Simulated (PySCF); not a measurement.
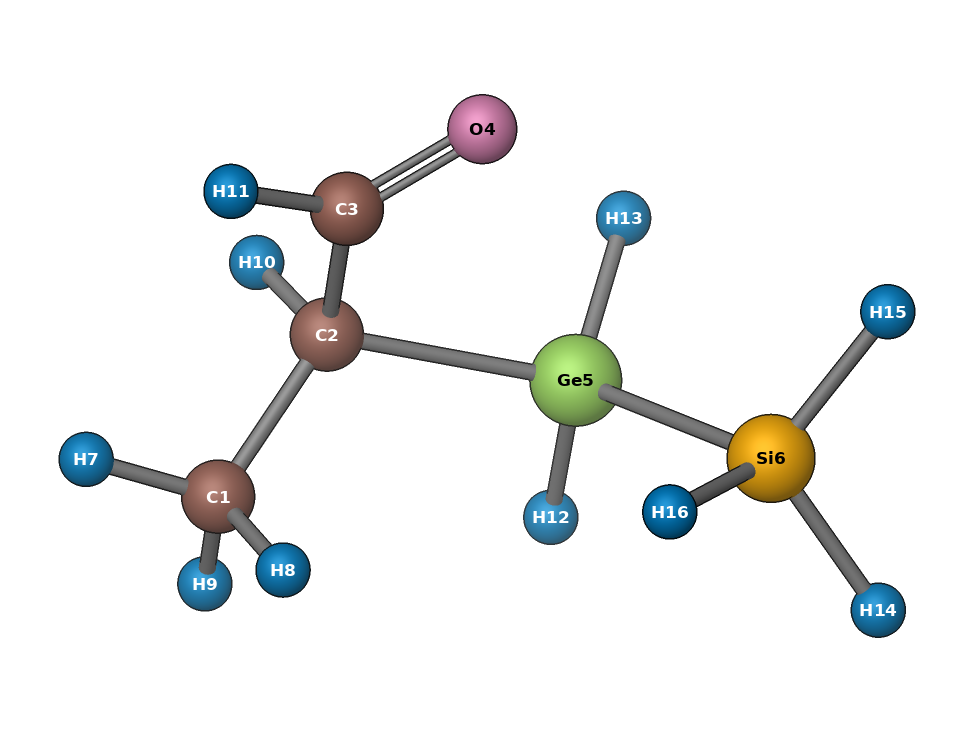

The geometry was computed by an optimisation with GFN2-xTB. No frequency run is at hand to confirm it as a minimum. Properties computed with B3LYP/pcJ-1 (pcSseg-1 on Ge) indirect spin-spin coupling, non-relativistic, gas phase (PySCF 2.14.0). Isotopes: 13C, 1H, 17O, 29Si.

Give the spin–spin coupling constants of these pairs, with the number of bonds between them: Si6/H14, Si6/H16, Si6/H15, C2/Si6, Si6/H13, Si6/H12, Si6/H10.

```json
{"pair": "Si6, H14", "bonds apart": "1", "J (Hz)": "−201.1"}
{"pair": "Si6, H16", "bonds apart": "1", "J (Hz)": "−209.1"}
{"pair": "Si6, H15", "bonds apart": "1", "J (Hz)": "−228.6"}
{"pair": "C2, Si6", "bonds apart": "2", "J (Hz)": "−1.4"}
{"pair": "Si6, H13", "bonds apart": "2", "J (Hz)": "−11.3"}
{"pair": "Si6, H12", "bonds apart": "2", "J (Hz)": "−17.5"}
{"pair": "Si6, H10", "bonds apart": "3", "J (Hz)": "−3.4"}
```

The geometry is semi-empirical. Around Ge, Si such bond lengths and angles can be off by a tenth of an ångström or more and by several degrees, and values that hang on the shape move with them.

Cost: the PySCF run behind this (16 atoms in its input) took 2.9 min on one thread of Arm Neoverse N1, with a peak memory of 1.3 GiB. The host was shared, so the time is rough.
